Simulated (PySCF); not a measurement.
# Run report: NH2Cl2O2 (charge −1), NMR shielding calculation

NH2Cl2O2, charge −1, computed with GIAO PBE0/pcSseg-1 NMR shielding, non-relativistic, gas phase (PySCF 2.14.0).

The geometry comes from this level: GFN2-xTB, proton held. Figures and captions count atoms from 1; the log counts them from 0 in places.

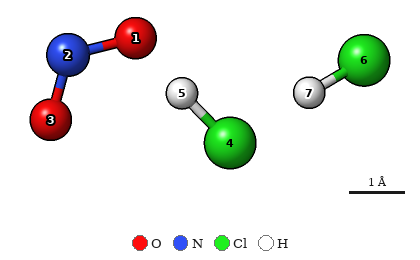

*The structure (ball-and-stick view, seen at a tilt; atoms are numbered from 1 in the order of the input).*

Bond lengths as drawn: Cl–H 1.31 to 1.32 Å and N–O 1.24 to 1.29 Å.

## Key numbers

```csv
quantity,value
outcome,converged
total energy,−1126.233639 hartree
HOMO,−1.75 eV
LUMO,3.92 eV
"isotropic shielding, O",−568.3 to −340.9 ppm
"isotropic shielding, N",−454.3 ppm
"isotropic shielding, Cl",920.1 to 940.5 ppm
"isotropic shielding, H",13.7 to 22.0 ppm
hardware,"1 CPU thread, shared host"
wall time,5.1 s
peak memory,0.48 GiB
```

## Input file
```
{"job": {"kind": "nmr", "xc": "PBE0", "basis": "pcSseg-1", "pop": false, "iso": false}, "charge": -1, "multiplicity": 1, "parts": [{"atoms": "0-2", "charge": -1, "multiplicity": 1}, {"atoms": "3-4", "charge": 0, "multiplicity": 1}, {"atoms": "5-6", "charge": 0, "multiplicity": 1}]}
O      0.412700     0.688920    -0.207240
N      0.556580    -0.161490     0.749180
O      0.268700    -1.340680     0.500940
Cl    -0.450200    -0.156720    -2.597420
H     -0.041920     0.216100    -1.409810
Cl    -1.758950     2.449760    -4.055230
H     -1.228110     1.407410    -3.446360
```

The first line tells a small driver script what to run in PySCF; the rest is the geometry in Å.

Launch command:
```bash
OMP_NUM_THREADS=1 python <driver script> task.json out
```

## Output
```
coarse grid: 7728 points
cycle   1  E = -1126.0133148643  dE =  4.101e-01  |g| = 9.789e-01  |ddm| = 2.403e+00
cycle   2  E = -1125.6545011271  dE =  3.588e-01  |g| = 1.761e+00  |ddm| = 1.436e+00
cycle   3  E = -1126.1756920074  dE = -5.212e-01  |g| = 2.327e-01  |ddm| = 9.226e-01
cycle   4  E = -1126.1807850583  dE = -5.093e-03  |g| = 1.715e-01  |ddm| = 2.532e-01
cycle   5  E = -1126.1859471864  dE = -5.162e-03  |g| = 3.536e-02  |ddm| = 1.212e-01
cycle   6  E = -1126.1861807507  dE = -2.336e-04  |g| = 4.088e-03  |ddm| = 2.741e-02
cycle   7  E = -1126.1861836538  dE = -2.903e-06  |g| = 1.113e-03  |ddm| = 3.646e-03
final grid: 67648 points
cycle   8  E = -1126.2336150524  dE = -4.874e-06  |g| = 1.225e-02  |ddm| = 1.267e-02
cycle   9  E = -1126.2335521151  dE =  6.294e-05  |g| = 2.265e-02  |ddm| = 1.637e-02
cycle  10  E = -1126.2336384611  dE = -8.635e-05  |g| = 2.008e-03  |ddm| = 1.117e-02
cycle  11  E = -1126.2336389395  dE = -4.784e-07  |g| = 1.162e-03  |ddm| = 1.875e-03
cycle  12  E = -1126.2336391840  dE = -2.445e-07  |g| = 1.219e-04  |ddm| = 7.512e-04
cycle  13  E = -1126.2336391871  dE = -3.116e-09  |g| = 1.379e-05  |ddm| = 1.162e-04
cycle  14  E = -1126.2336391872  dE = -3.138e-11  |g| = 5.428e-06  |ddm| = 1.476e-05
```

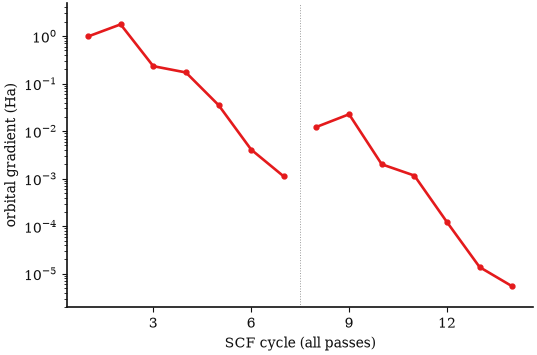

*Convergence of the self-consistent field: orbital gradient against the SCF cycle. The dotted line marks the change from a coarse to the final integration grid.*

The first 7 cycles use a coarse grid, the final grid takes over at cycle 8, and the field converges after 14 cycles in all.

```
converged SCF energy = -1126.2336391872

GIAO shielding tensors (ppm)
atom      isotropic    diamagn.    paramagn.     s11        s22        s33       span
  0 O     -340.866     398.661    -739.528   -837.103   -290.985    105.490    942.593
  1 N     -454.298     301.031    -755.329  -1118.808   -295.880     51.793   1170.601
  2 O     -568.298     401.678    -969.977  -1369.879   -534.251    199.234   1569.113
  3 Cl     920.114    1148.548    -228.434    792.023    937.314   1031.005    238.982
  4 H       13.680      19.718      -6.038     -5.334      1.626     44.748     50.082
  5 Cl     940.492    1147.705    -207.214    833.677    836.537   1151.261    317.584
  6 H       22.017      23.019      -1.001      6.805      7.033     52.214     45.409
```

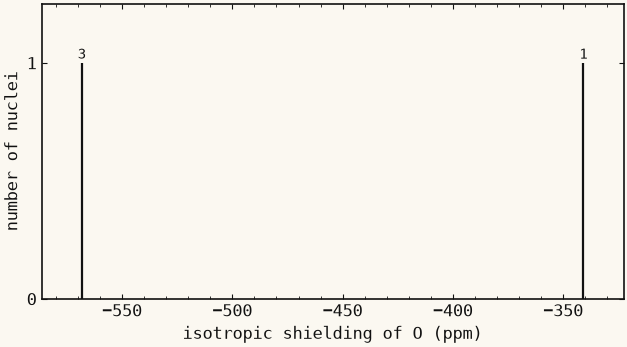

*Isotropic shieldings of the oxygen nuclei in this fixed geometry, labelled by atom number; shielding grows to the right, so chemical shift grows to the left.*

The least shielded is O3 (−568.3 ppm), the most shielded O1 (−340.9 ppm).

Hardware used: one thread of Arm Neoverse V1. The machine was shared with other jobs.
